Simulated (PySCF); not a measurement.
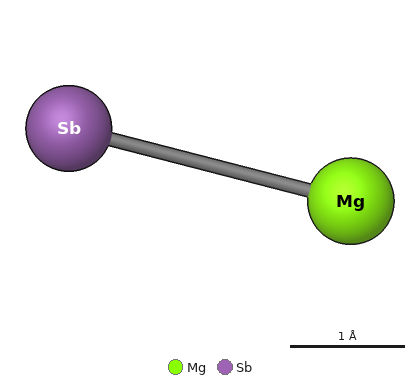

A diatomic species, drawn at its PBE0/STO-3G (UKS) bond length. Charge +1, triplet. Singly occupied orbitals: π↑↑. Program: PySCF 2.14.0; non-relativistic.

Give the equilibrium distance and the harmonic wavenumber with HF/STO-3G (ROHF); PBE0/STO-3G (UKS).

The species is MgSb(+).

| level | r_e (Å) | ω_e (cm⁻¹) |
| --- | --- | --- |
| HF/STO-3G (ROHF) | 2.554 | 403 |
| PBE0/STO-3G (UKS) | 2.568 | 364 |

The run warned: fragment energies failed.
